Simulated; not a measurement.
## Electronic structure of BFGaH₃ in real space

```xyz
6

B    -0.7392    0.4447   -0.7335
Ga    0.6236   -0.2478    0.6764
F     1.1465   -1.9120    0.3731
H    -1.9174    0.3071   -0.5839
H    -0.3794    0.9977   -1.7306
H     1.3079    0.3463    1.9523
```

Geometry: PBE0-D4/def2-TZVP.

Theory: RKS PBE0-D4/def2-TZVPP.

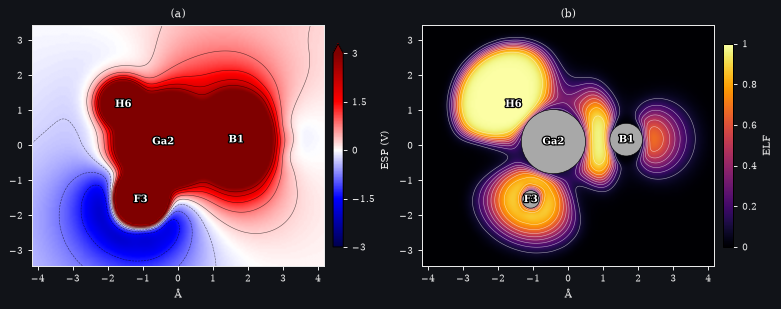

Figure 1. (a) molecular electrostatic potential; (b) ELF on the plane of atoms B1, Ga2 and H6. Grey discs cover the atomic cores in the ELF map.

Q: Interpret the plot.

A:
- Atoms in the plane: B, Ga, F and H.
- Ga–F (1.77 Å): the ELF peaks at about 0.85 in the valence shell of F, 0.5 Å from its nucleus, and is about 0.15 at the midpoint.
- Ga–B (2.08 Å): the ELF peaks at about 0.95 in the valence shell of B, 0.8 Å from its nucleus, and is about 0.75 at the midpoint.
- Ga–H (1.56 Å): the ELF climbs to about 1 towards the hydrogen.
- The ELF also peaks beside F3, away from the bonds: lone-pair regions.
- In this plane, outside the dense part of the molecule, the potential is most negative (−1.9 V) near F3.

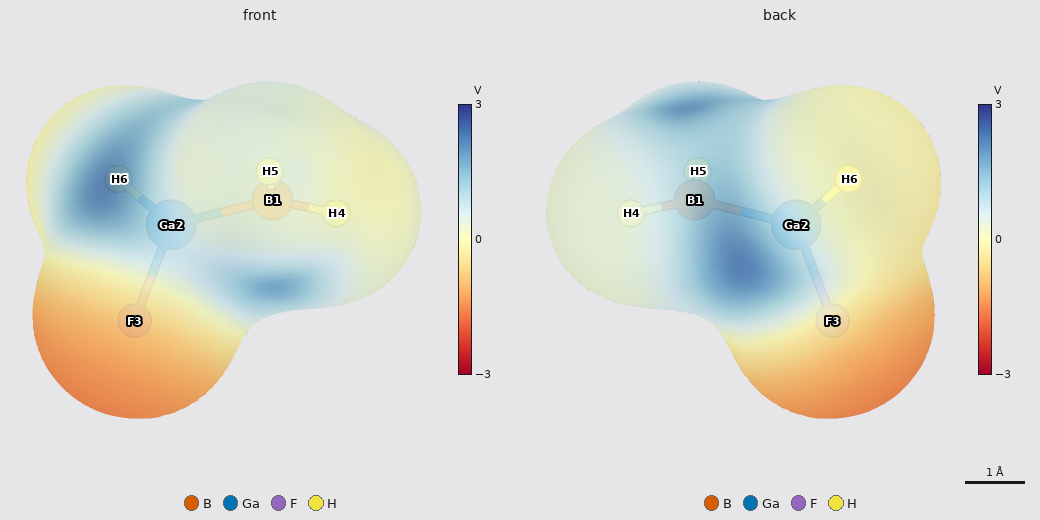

Figure 2. The molecular electrostatic potential painted on the density surface at 0.001 e/bohr³, seen from the front and from behind; red is negative and blue positive.

Q: Describe the electrostatic potential map.

A: The most negative region (about −1.5 V) lies over F3, the most positive (about +2.2 V) over Ga2.

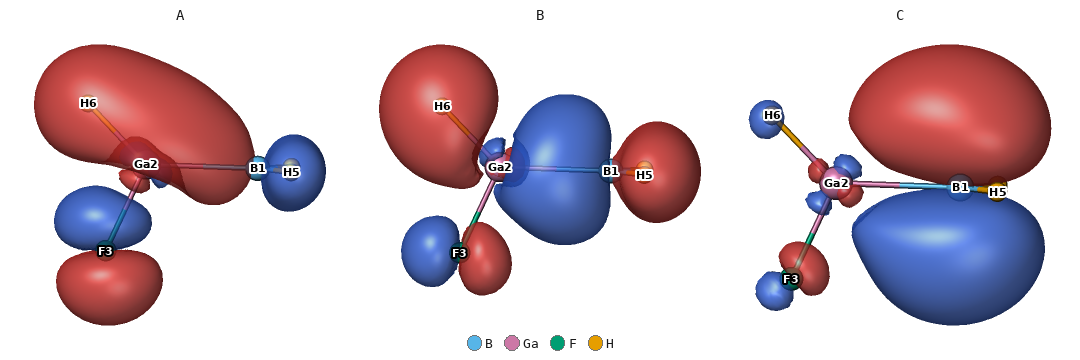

Figure 3. Three frontier orbitals at ±0.08 Å⁻³ᐟ² (blue and red are the two phases), in no order.

Q: Order the three orbitals by energy and name them.

A: A is the HOMO−1 (−10.11 eV). Its weight (Hirshfeld) is mainly on F3 (about 45 %), Ga2 (about 30 %), H6 (about 15 %) and B1 (about 10 %). B is the HOMO (−8.02 eV). By Hirshfeld shares it lies mainly on B1 (about 30 %), Ga2 (about 30 %), H6 (about 20 %) and F3 (about 10 %). C is the LUMO (−2.75 eV). It lies mainly on B1 (about 65 %), Ga2 (about 20 %), H4 (about 5 %) and H5 (about 5 %).

Q: What is the HOMO–LUMO gap?

A: 5.27 eV between the orbital energies.

Time and hardware: the PBE0-D4/def2-TZVPP single point behind this (6 atoms in its input) took 1.5 s on 2 threads of Arm Neoverse V2. Command: `dft run in.yaml --threads 2 --pin off --events-out ev --progress --plain --max-ram 4352MiB`. The host was shared with other jobs. The program was a development build.
